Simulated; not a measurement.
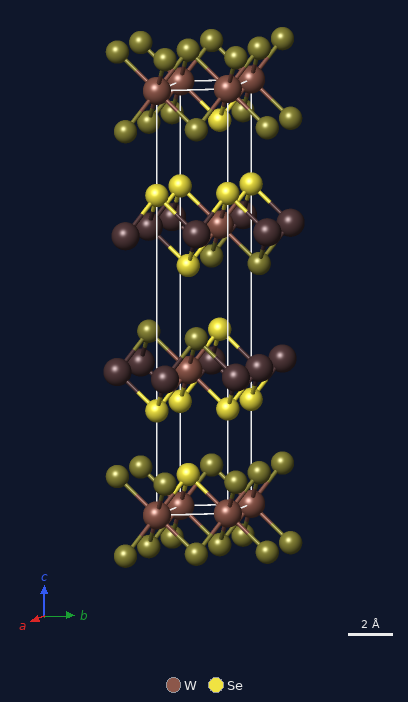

**Figure 1.** The structure as given in the input (ball-and-stick view of the cell 3 times as large as that of the calculation, set on its symmetry axes, seen slightly off an axis; neighbours outside the cell are drawn fainter). Near neighbours in the crystal (not all of them lie inside the picture): W has 6 Se at 2.55 Å; Se has 3 W at 2.55 Å.

Single-point calculation of WSe$_{2}$

System: WSe$_{2}$ (R-3m, 3 atoms in the cell).
Method: DFT, PBEsol, dispersion d4, plane waves, PAW, no spin polarisation.

The structure was built on a prototype by a generator. The geometry comes from this level: r2scan-rvv10. It belongs to a series of runs on one base structure; here: hamiltonian.dispersion = d4.

### Input
```yaml
crystal:
  lattice:
    - [1.6433003395, 0.9487598934, 6.4972670243]
    - [-1.6433003395, 0.9487598934, 6.4972670243]
    - [0.0, -1.8975197868, 6.4972670243]
  atoms:
    - { symbol: W, position: [0.0, 0.0, 0.0] }
    - { symbol: Se, position: [0.2462563273, 0.2462563273, 0.2462563273] }
    - { symbol: Se, position: [0.7537436727, 0.7537436727, 0.7537436727] }
kpoints:
  mp_grid: { grid: [6, 6, 6] }
hamiltonian:
  xc: pbesol
  dispersion: d4
scf:
  occupations: { method: fermi_dirac, width: 0.02 }
  n_extra_bands: 4
output:
  forces: true
  stress: true
  eigenvalues: true
```

Hardware: 4 threads of an x86-64 CPU, shared host.

Launched with:
```bash
dft run input.yaml --threads 4 --pin off --max-ram 3686MiB --backend cpu --events-out ev --progress --plain --runs-dir out
```

### Log
```
basis.fft_grid_basis auto: the FFT boxes are laid along the combinations [[1, 0, -1], [0, 1, -1], [0, 0, 1]] of the cell's own vectors, 3.287, 3.287 and 6.769 Å long. The dense box has 24×24×48 points. Along the cell's own vectors, as sized, it would have 48×48×48, 4.00 times as many. Of the 12 symmetry operations that the crystal satisfies within crystal.symmetry.tolerance (time reversal apart; of a slab, those that keep its plane) the dense box along the cell's own vectors carries 12, and the one as laid loses 8 of those. basis.fft_grid_basis: typed keeps the cell's own vectors: state it where this run's energies or levels are differenced outside the engine with another run's, or held beside a run that keeps those vectors.
scf.n_extra_bands = 4 over 23 filled bands (N_el = 46.0): the run solves 27 bands
Engine: dft, x86_64-unknown-linux-gnu
Pseudopotentials: kind: paw
Pseudopotential: W, paw, valence charge 14, recommended cutoff 420 eV (normal), W.paw
Pseudopotential: Se, paw, valence charge 16, recommended cutoff 420 eV (normal), Se.paw
Functional definition: PBEsol
  exchange = pbesol_x
  correlation = pbesol_c
Crystal: 3 atoms, lattice volume = 60.779 Å³
Basis set: ecut = 420 eV, 1209 PW (Γ), FFT grids on a1−a3, a2−a3, a3, exchange–correlation on 48×48×96 points (8 copies of the dense FFT grid, shifted against one another)
Bands: 27, of which v1, the nominal top of the filled ones, is band 23 counted from 1 (22 counted from 0)
Symmetry: 12 space group operations
Space group: R-3m (ITA 166), of the structure as read, at distance tolerance 3.9e-5 Å
k-points: 32 of 216
Non-local potential: W, projectors of the file, l = 0: 3, l = 1: 2, l = 2: 2, l = 3: 1
Non-local potential: Se, projectors of the file, l = 0: 2, l = 1: 2, l = 2: 3, l = 3: 1
PAW form: soft (Blöchl's): semilocal exchange-correlation on the pseudo side does not see the compensation charge
PAW frozen core: W, regenerated for the run's functional, and the local potential with it (the file was generated under x = pbe(κ = 0.804, μ = 0.2195149727645171), c = pbe(β = 0.06672455060314922))
PAW frozen core: Se, regenerated for the run's functional, and the local potential with it (the file was generated under x = pbe(κ = 0.804, μ = 0.2195149727645171), c = pbe(β = 0.06672455060314922))
PAW one-centre angular grid: W, 590 points (default); XC on 64 Gauss nodes
PAW one-centre angular grid: Se, 590 points (default); XC on 64 Gauss nodes
Initial density: superposition of atomic densities (neutral atoms: chi_scale 0, normalization atom), corrected by the library's trained network
Initial wavefunctions: pseudopotential atomic-orbital guess
Functional: x = pbesol(κ = 0.804, μ = 0.12345679012345678), c = pbesol(β = 0.046)
SCF iter   1: F=—  HF=-21106.896200 eV  |F-HF|=—  |Δ(HF+E_count)|=         —  Δρ=3.73e-3  dr2=7.10e-3  ethr=1.77e-3  ⟨swp⟩=6.1  Hψ=3524  notcnv=0
preconditioner: auto → LDOS  [insulator: Δε(μ)=0.213 eV  Ē_g=8.185 eV  σ=0.020 eV  W_gap=0.50  n_scr=22 (ndim 8)  ℏωp=20.2 eV  f_vac=0.036  D(μ)=1.39/eV (n_scr^D=4)  ε∞_Penn≈7.1  β→1.0]
SCF iter   2: F=—  HF=-21106.896053 eV  |F-HF|=—  |Δ(HF+E_count)|=   1.47e-4  Δρ=1.26e-3  dr2=1.10e-3  ethr=1.54e-5  ⟨swp⟩=2.0  Hψ=1952  notcnv=0
SCF iter   3: F=—  HF=-21106.895406 eV  |F-HF|=—  |Δ(HF+E_count)|=   6.47e-4  Δρ=4.69e-4  dr2=2.13e-4  ethr=2.39e-6  ⟨swp⟩=2.0  Hψ=1696  notcnv=0
SCF iter   4: F=—  HF=-21106.895329 eV  |F-HF|=—  |Δ(HF+E_count)|=   7.69e-5  Δρ=1.16e-4  dr2=1.40e-5  ethr=4.62e-7  ⟨swp⟩=2.0  Hψ=1568  notcnv=0
SCF iter   5: F=—  HF=-21106.895325 eV  |F-HF|=—  |Δ(HF+E_count)|=   3.78e-6  Δρ=3.29e-5  dr2=8.86e-7  ethr=3.04e-8  ⟨swp⟩=2.0  Hψ=1564  notcnv=0
SCF iter   6: F=-21106.895325 eV  HF=-21106.895325 eV  |F-HF|=2.55e-8  |Δ(HF+E_count)|=   2.06e-7  Δρ=7.17e-6  dr2=8.18e-8  ethr=2.17e-10  ⟨swp⟩=6.1  Hψ=3997  notcnv=0
SCF 1 converged in 6 iterations: F = -21106.895325 eV  dr2 = 8.18e-8
  greatest PAW one-centre occupation: 1.000 electrons in one spin orbital (limit 2), on the Se atom at site 2 (counted from 0), in its partial waves of l = 2
SCF converged after 6 iterations
Free energy (F): -21106.895325 eV
Harris-Foulkes:  -21106.895325 eV  (|F-HF|=2.55e-8)
Internal energy: -21106.893780 eV  (E = F + TS)
E sigma→0 (E₀):  -21106.894553 eV
Entropy (-TS):   -0.001545 eV (-0.515 meV/atom)
Fermi energy:    13.255243 eV
--- Per-component energies (eV) ---
  E_band       = -848.044653
  E_kinetic    = 688.481653
  E_local      = -5642.588774  (includes V_loc(G=0)·N_el)
  E_nonlocal   = -1180.268495
  E_hartree    = 2707.554051
  E_xc         = -472.243489
  E_vxc        = -435.338882  (∫ρ·V_xc dr)
  E_paw        = -12172.780774  (= ΣΔE_a)
  E_vpaw       = 306.553627  (= ΣTr[D̂ρ^β])
  E_aug_tail   = -0.001254  (compensation charges beyond the density's cutoff)
  E_ewald      = -5036.436726
  E_disp       = -0.848665  (pairwise vdW)
  E_core_change = 2.238693  (= ΣΔE_core)
  E_smearing   = -0.001545  (= −TS)
  E_closure    = 0.000000  (closes the sum)
  Σ components = -21106.895325   (vs F -21106.895325, Δ=0.00e0)
--- Forces (eV/Å), atoms counted from 1 ---
  atom   1  W     -0.00000000     0.00000000     0.00000000
  atom   2  Se    -0.00000000     0.00000000    -0.03975470
  atom   3  Se     0.00000000     0.00000000     0.03975470
  max |Σ_I F_I| component: 3.39e-29 eV/Å
--- Stress (GPa, compression-positive) ---
       -4.815060       0.000000       0.000000
        0.000000      -4.815060       0.000000
        0.000000       0.000000      -2.081769
  P = ⅓ Tr σ = -3.9040 GPa (-39.040 kbar)
--- Band table (eV; the first three rows and the last of 32) ---
  k-point 0: bands = ["-61.4049", "-35.0936", "-35.0936", "-35.0930", "-35.0930", "-35.0682", "-35.0682", "-35.0679", "-35.0679", "-35.0562", "-35.0556", "-25.6226", "-25.5863", "-25.5863", "-2.3991", "-0.9118", "5.6854", "9.8426", "9.8426", "11.4722", "11.6231", "12.5996", "12.5996", "13.5697", "13.5697", "16.7107", "16.7107"]
  k-point 1: bands = ["-61.4023", "-35.0934", "-35.0932", "-35.0924", "-35.0919", "-35.0689", "-35.0684", "-35.0681", "-35.0680", "-35.0557", "-35.0551", "-25.6461", "-25.6104", "-25.6002", "-1.9682", "-0.7556", "6.2677", "8.8698", "9.9987", "10.4405", "11.4326", "11.7751", "11.9378", "13.4241", "14.2855", "15.9081", "16.4901"]
  k-point 2: bands = ["-61.3971", "-35.0937", "-35.0930", "-35.0902", "-35.0898", "-35.0700", "-35.0687", "-35.0687", "-35.0682", "-35.0545", "-35.0541", "-25.7637", "-25.6280", "-25.5859", "-0.9664", "-0.3197", "7.1231", "7.6403", "8.3049", "9.7442", "10.2508", "11.3054", "11.7453", "14.3816", "14.5639", "16.5332", "16.6423"]
  k-point 31: bands = ["-61.4049", "-35.0935", "-35.0935", "-35.0931", "-35.0931", "-35.0683", "-35.0683", "-35.0678", "-35.0678", "-35.0559", "-35.0559", "-25.6226", "-25.5863", "-25.5863", "-2.1193", "-1.3543", "6.8261", "8.9137", "9.8676", "9.8676", "12.6148", "12.6148", "12.7844", "13.4167", "13.4167", "16.8751", "16.8751"]
```

### Results in brief

```json
{"quantity": "outcome", "value": "converged"}
{"quantity": "space group (tolerance 0.01 Å)", "value": "R-3m (166)"}
{"quantity": "electrons treated", "value": "46"}
{"quantity": "free energy", "value": "−21106.8953 eV"}
{"quantity": "Fermi energy", "value": "13.255 eV"}
{"quantity": "band gap", "value": "none (metallic)"}
{"quantity": "pressure", "value": "−3.90 GPa"}
{"quantity": "largest force (length of the vector)", "value": "0.040 eV/Å"}
{"quantity": "wall time", "value": "2.3 s (CPU time 6 s)"}
{"quantity": "peak memory", "value": "0.42 GiB"}
```

Settings chosen away from the usual ones: hamiltonian.dispersion = d4. Spin–orbit coupling is left out, which matters for W.
